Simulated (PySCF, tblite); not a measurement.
# C8H7Cl: dynamics, then NMR shifts on frames, part 2 of 2

tblite 0.8.0 and PySCF 2.14.0. Atoms count from 0. The steps go on from the part before.

## (5) NMR shieldings: 625 fs, PBE0/pcSseg-1

What the job is given:

```
{"job": {"kind": "nmr", "xc": "PBE0", "basis": "pcSseg-1", "pop": false}, "charge": 0, "multiplicity": 1}
C      1.376300    -1.551900     0.378600
C      0.251400    -0.900400     0.770400
C     -0.806700    -1.638800     1.436200
C     -2.095400    -1.324700     1.465900
C     -2.801200    -0.500600     0.475100
C     -2.308800     0.641700     0.053400
C     -1.049800     1.140400     0.532300
C      0.149300     0.553000     0.777200
Cl     1.283700     1.540700     1.367400
H      2.260300    -0.924600     0.208200
H      1.425500    -2.593600     0.245400
H     -0.539700    -2.379300     2.184700
H     -2.755700    -1.820400     2.209900
H     -3.786400    -0.903300     0.324700
H     -2.853400     1.355200    -0.505700
H     -0.943900     2.300100     0.545100
```

With the program's defaults for keys left out, this is: GIAO PBE0/pcSseg-1 NMR shielding, non-relativistic, gas phase.

What it wrote:

```text
coarse grid: 14656 points
cycle   1  E = -768.4740054688  dE =  1.718e+00  |g| = 3.961e-01  |ddm| = 4.094e+00
cycle   2  E = -768.4590785845  dE =  1.493e-02  |g| = 4.776e-01  |ddm| = 8.719e-01
cycle   3  E = -768.5133126647  dE = -5.423e-02  |g| = 1.226e-01  |ddm| = 5.345e-01
cycle   4  E = -768.5169751974  dE = -3.663e-03  |g| = 4.251e-02  |ddm| = 1.909e-01
cycle   5  E = -768.5174132320  dE = -4.380e-04  |g| = 1.561e-02  |ddm| = 6.535e-02
cycle   6  E = -768.5174723325  dE = -5.910e-05  |g| = 4.201e-03  |ddm| = 1.950e-02
cycle   7  E = -768.5174765601  dE = -4.228e-06  |g| = 1.378e-03  |ddm| = 6.238e-03
final grid: 139016 points
cycle   8  E = -768.5710833968  dE = -3.811e-05  |g| = 8.078e-03  |ddm| = 4.237e-02
cycle   9  E = -768.5710701369  dE =  1.326e-05  |g| = 1.066e-02  |ddm| = 2.407e-02
cycle  10  E = -768.5710995750  dE = -2.944e-05  |g| = 2.399e-03  |ddm| = 1.517e-02
cycle  11  E = -768.5711009813  dE = -1.406e-06  |g| = 4.434e-04  |ddm| = 2.434e-03
cycle  12  E = -768.5711010317  dE = -5.038e-08  |g| = 8.925e-05  |ddm| = 6.176e-04
cycle  13  E = -768.5711010331  dE = -1.432e-09  |g| = 4.716e-05  |ddm| = 1.327e-04
cycle  14  E = -768.5711010336  dE = -4.961e-10  |g| = 1.635e-05  |ddm| = 6.092e-05
converged SCF energy = -768.5711010336

GIAO shielding tensors (ppm)
atom      isotropic    diamagn.    paramagn.     s11        s22        s33       span
  0 C       56.692     251.732    -195.039    -54.197     61.108    163.165    217.362
  1 C       31.729     253.244    -221.516    -87.816     41.762    141.240    229.057
  2 C       42.914     249.755    -206.841    -46.494     40.269    134.967    181.460
  3 C       40.864     256.980    -216.116    -72.935     50.289    145.239    218.174
  4 C       47.979     253.079    -205.099    -61.358     46.037    159.259    220.617
  5 C       58.984     251.055    -192.070    -43.731     60.217    160.467    204.198
  6 C       41.103     254.570    -213.467    -54.143     60.371    117.081    171.223
  7 C       48.374     250.423    -202.049    -40.137     53.807    131.453    171.590
  8 Cl     731.380    1147.953    -416.573    532.207    661.795   1000.139    467.931
  9 H       25.561      30.654      -5.093     21.814     23.707     31.164      9.350
 10 H       26.231      30.780      -4.549     22.264     25.895     30.534      8.270
 11 H       25.249      28.622      -3.374     21.548     25.959     28.238      6.690
 12 H       24.931      27.636      -2.706     22.672     24.704     27.417      4.745
 13 H       25.045      29.228      -4.182     22.438     25.529     27.170      4.732
 14 H       25.698      30.035      -4.337     23.380     26.181     27.532      4.152
 15 H       24.070      29.763      -5.693     19.679     23.103     29.428      9.749
```

Wall time 26 s (1 thread of Intel Xeon Platinum 8488C, shared host); peak memory 0.86 GiB.

Key values: δ C1 155.2, C3 146.1, C6 145.8, C2 144.0, H15 7.65, H12 6.79 ppm.

## (6) NMR shieldings: 800 fs, PBE0/pcSseg-1

What the job is given:

```
{"job": {"kind": "nmr", "xc": "PBE0", "basis": "pcSseg-1", "pop": false}, "charge": 0, "multiplicity": 1}
C      1.569800    -1.391600     1.085500
C      0.557000    -0.824600     1.620000
C     -0.527700    -1.716700     1.921700
C     -1.905200    -1.757600     1.617300
C     -2.684700    -0.577800     1.170400
C     -2.279000     0.730900     1.207000
C     -0.890100     1.215700     1.108600
C      0.206800     0.591400     1.495500
Cl     1.672600     1.426300     1.372200
H      2.270000    -0.886900     0.430700
H      1.841000    -2.397300     1.251800
H     -0.066000    -2.560200     2.368300
H     -2.437600    -2.715900     1.377800
H     -3.735900    -0.803300     1.076600
H     -3.099200     1.389900     1.152600
H     -0.787800     2.316600     0.943200
```

With the program's defaults for keys left out, this is: GIAO PBE0/pcSseg-1 NMR shielding, non-relativistic, gas phase.

What it wrote:

```text
coarse grid: 14656 points
cycle   1  E = -768.4485458791  dE =  1.625e+00  |g| = 3.920e-01  |ddm| = 4.068e+00
cycle   2  E = -768.4342115085  dE =  1.433e-02  |g| = 4.760e-01  |ddm| = 8.623e-01
cycle   3  E = -768.4877494798  dE = -5.354e-02  |g| = 1.087e-01  |ddm| = 5.533e-01
cycle   4  E = -768.4906517652  dE = -2.902e-03  |g| = 3.462e-02  |ddm| = 1.780e-01
cycle   5  E = -768.4909260941  dE = -2.743e-04  |g| = 1.213e-02  |ddm| = 6.093e-02
cycle   6  E = -768.4909583928  dE = -3.230e-05  |g| = 4.910e-03  |ddm| = 1.798e-02
cycle   7  E = -768.4909645619  dE = -6.169e-06  |g| = 1.510e-03  |ddm| = 6.141e-03
final grid: 139016 points
cycle   8  E = -768.5453334413  dE = -3.601e-05  |g| = 7.799e-03  |ddm| = 4.105e-02
cycle   9  E = -768.5453198191  dE =  1.362e-05  |g| = 1.022e-02  |ddm| = 2.239e-02
cycle  10  E = -768.5453483045  dE = -2.849e-05  |g| = 2.618e-03  |ddm| = 1.477e-02
cycle  11  E = -768.5453501931  dE = -1.889e-06  |g| = 5.638e-04  |ddm| = 3.340e-03
cycle  12  E = -768.5453502703  dE = -7.724e-08  |g| = 1.878e-04  |ddm| = 8.629e-04
cycle  13  E = -768.5453502785  dE = -8.163e-09  |g| = 5.198e-05  |ddm| = 2.262e-04
cycle  14  E = -768.5453502792  dE = -6.644e-10  |g| = 1.356e-05  |ddm| = 7.583e-05
converged SCF energy = -768.5453502792

GIAO shielding tensors (ppm)
atom      isotropic    diamagn.    paramagn.     s11        s22        s33       span
  0 C       66.840     257.692    -190.852     -4.326     52.980    151.866    156.192
  1 C       42.415     261.747    -219.332    -40.730     38.977    128.996    169.726
  2 C       37.493     251.892    -214.399    -67.067     11.826    167.722    234.789
  3 C       50.860     258.636    -207.776    -47.925     52.421    148.085    196.010
  4 C       32.995     252.426    -219.431    -83.816     39.435    143.366    227.182
  5 C       53.594     255.276    -201.682    -59.071     64.419    155.434    214.504
  6 C       55.484     250.419    -194.936    -37.920     64.559    139.812    177.732
  7 C       51.026     255.884    -204.857    -40.068     54.281    138.866    178.934
  8 Cl     688.505    1148.766    -460.261    527.450    574.492    963.572    436.122
  9 H       26.027      32.118      -6.091     23.212     25.000     29.869      6.657
 10 H       27.456      32.854      -5.398     24.976     27.267     30.125      5.150
 11 H       25.552      29.537      -3.985     20.852     26.620     29.185      8.333
 12 H       25.022      27.752      -2.730     23.252     25.070     26.744      3.492
 13 H       25.407      28.352      -2.946     23.430     24.442     28.347      4.918
 14 H       26.173      30.094      -3.921     24.268     24.987     29.264      4.996
 15 H       24.715      29.663      -4.948     21.383     23.644     29.118      7.735
```

It took 27 s on 1 thread of Intel Xeon Platinum 8488C, shared host; peak memory 0.86 GiB.

In short: δ C4 153.9, C2 149.4, C1 144.5, C3 136.1, H15 7.00, H12 6.70 ppm.

## (7) Nuclear shieldings: 1000 fs, PBE0/pcSseg-1

What the job is given:

```
{"job": {"kind": "nmr", "xc": "PBE0", "basis": "pcSseg-1", "pop": false}, "charge": 0, "multiplicity": 1}
C      1.781500    -0.561700     1.888300
C      0.535200    -0.305900     1.504400
C     -0.425500    -1.386400     1.420000
C     -1.770900    -1.345800     1.331500
C     -2.615600    -0.081300     1.216900
C     -2.325500     1.213600     1.001600
C     -0.953300     1.773800     1.022800
C      0.242400     1.112600     1.298800
Cl     1.488300     2.312700     1.515900
H      2.678700     0.043000     2.109700
H      1.997200    -1.647700     1.929900
H      0.016300    -2.345800     1.222100
H     -2.184800    -2.323100     1.309600
H     -3.754500    -0.379700     1.242300
H     -3.005400     1.942000     0.725700
H     -0.980800     2.842700     0.927900
```

With the program's defaults for keys left out, this is: GIAO PBE0/pcSseg-1 NMR shielding, non-relativistic, gas phase.

What it wrote:

```text
coarse grid: 14656 points
cycle   1  E = -768.4776629131  dE =  1.368e+00  |g| = 3.957e-01  |ddm| = 4.130e+00
cycle   2  E = -768.4533500123  dE =  2.431e-02  |g| = 5.248e-01  |ddm| = 8.464e-01
cycle   3  E = -768.5176854958  dE = -6.434e-02  |g| = 1.115e-01  |ddm| = 5.312e-01
cycle   4  E = -768.5206687156  dE = -2.983e-03  |g| = 3.915e-02  |ddm| = 1.868e-01
cycle   5  E = -768.5209666309  dE = -2.979e-04  |g| = 2.114e-02  |ddm| = 7.059e-02
cycle   6  E = -768.5210923046  dE = -1.257e-04  |g| = 4.802e-03  |ddm| = 2.662e-02
cycle   7  E = -768.5210985231  dE = -6.218e-06  |g| = 1.462e-03  |ddm| = 6.807e-03
final grid: 139016 points
cycle   8  E = -768.5759057304  dE = -3.599e-05  |g| = 7.840e-03  |ddm| = 4.768e-02
cycle   9  E = -768.5758939513  dE =  1.178e-05  |g| = 1.005e-02  |ddm| = 2.277e-02
cycle  10  E = -768.5759210559  dE = -2.710e-05  |g| = 2.426e-03  |ddm| = 1.414e-02
cycle  11  E = -768.5759225508  dE = -1.495e-06  |g| = 5.496e-04  |ddm| = 2.812e-03
cycle  12  E = -768.5759226234  dE = -7.266e-08  |g| = 2.144e-04  |ddm| = 8.546e-04
cycle  13  E = -768.5759226352  dE = -1.177e-08  |g| = 5.520e-05  |ddm| = 2.484e-04
cycle  14  E = -768.5759226360  dE = -7.751e-10  |g| = 1.531e-05  |ddm| = 7.833e-05
converged SCF energy = -768.5759226360

GIAO shielding tensors (ppm)
atom      isotropic    diamagn.    paramagn.     s11        s22        s33       span
  0 C       64.419     249.596    -185.177    -15.246     55.625    152.877    168.122
  1 C       41.317     250.273    -208.957    -59.035     44.993    137.991    197.025
  2 C       40.084     257.819    -217.735    -68.081     57.707    130.625    198.707
  3 C       44.915     256.045    -211.130    -68.867     61.046    142.565    211.432
  4 C       44.110     250.183    -206.073    -50.504     36.886    145.949    196.452
  5 C       51.357     255.841    -204.484    -57.213     61.090    150.195    207.408
  6 C       38.032     251.834    -213.802    -60.883     52.892    122.087    182.969
  7 C       23.438     249.507    -226.069    -80.986     54.309     96.992    177.978
  8 Cl     641.007    1147.397    -506.389    453.191    554.151    915.681    462.490
  9 H       25.188      29.674      -4.486     22.493     23.097     29.975      7.482
 10 H       27.012      28.670      -1.658     24.545     26.002     30.490      5.944
 11 H       25.378      32.349      -6.971     22.989     23.981     29.164      6.175
 12 H       25.720      30.393      -4.674     23.407     24.701     29.052      5.645
 13 H       24.784      24.596       0.188     22.521     25.369     26.463      3.942
 14 H       26.309      30.831      -4.522     24.442     25.585     28.901      4.459
 15 H       25.293      31.671      -6.378     22.032     22.761     31.086      9.054
```

Run time: 26 s. Hardware: 1 thread of Intel Xeon Platinum 8488C, shared host; peak memory 0.88 GiB.

This run: δ C7 163.5, C6 148.9, C2 146.8, C1 145.6, H13 6.93, H9 6.53 ppm.

## (8) Comparing the runs: NMR shifts

Shifts (ppm) of some atoms, chosen among heavy atoms and hydrogens apart, with basis size and wall time:

| frame | C7 | C1 | C4 | C6 | H12 | H9 | Cl8 | functions | time |
| --- | --- | --- | --- | --- | --- | --- | --- | --- | --- |
| 250 fs | 169.9 | 163.6 | 136.0 | 135.8 | 5.13 | 4.86 | 322 | 195 | 27 s |
| 425 fs | 156.3 | 152.3 | 136.8 | 133.6 | 6.54 | 4.61 | 326 | 195 | 26 s |
| 625 fs | 138.6 | 155.2 | 138.9 | 145.8 | 6.79 | 6.16 | 218 | 195 | 26 s |
| 800 fs | 135.9 | 144.5 | 153.9 | 131.4 | 6.70 | 5.69 | 261 | 195 | 27 s |
| 1000 fs | 163.5 | 145.6 | 142.8 | 148.9 | 6.00 | 6.53 | 309 | 195 | 26 s |

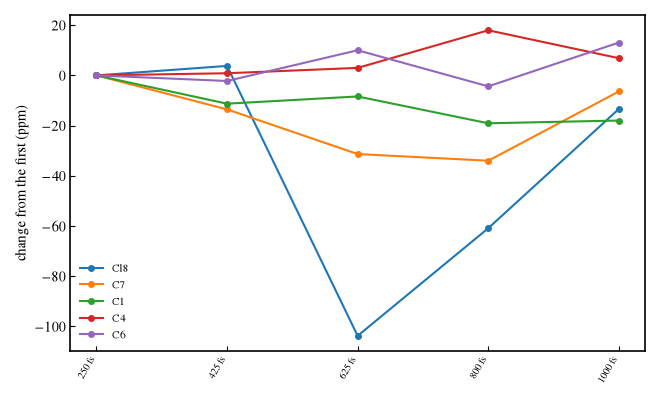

How five of the tabulated atoms move from run to run.

## (9) Summary of results

What follows sums up all 2 parts.

| quantity | value |
| --- | --- |
| thermostat | 600 K |
| mean temperature, second half | 587 K |
| mean potential energy above the minimum | 1.06 eV |
| ¹³C shifts against TMS (PBE0/pcSseg-1, 250 fs) | 169.9, 163.6, 146.2, 136.0, 135.8, 134.3, 130.9, 119.7 ppm |
| ¹H shifts against TMS (PBE0/pcSseg-1, 250 fs) | 7.32, 6.60, 5.66, 5.43, 5.13, 4.86, 4.57 ppm |
| ³⁵Cl shifts against HCl (PBE0/pcSseg-1, 250 fs) | 322 ppm |
| range of the shift of Cl8 | 218 to 326 ppm |

In words: In the second half the potential energy averages 1.06 eV above the minimum; equipartition over 42 harmonic modes at 600 K would give 1.09 eV. With 16 atoms the temperature swings widely (180 to 825 K). Shifts at one fixed geometry are not the observed spectrum, which averages over the motion. In the first frame run (250 fs): The widest tensor belongs to Cl8: span 467 ppm, with a paramagnetic part of -520 ppm. Across the 5 runs the shift of Cl8 moves most, between 218 (625 fs) and 326 ppm (425 fs).
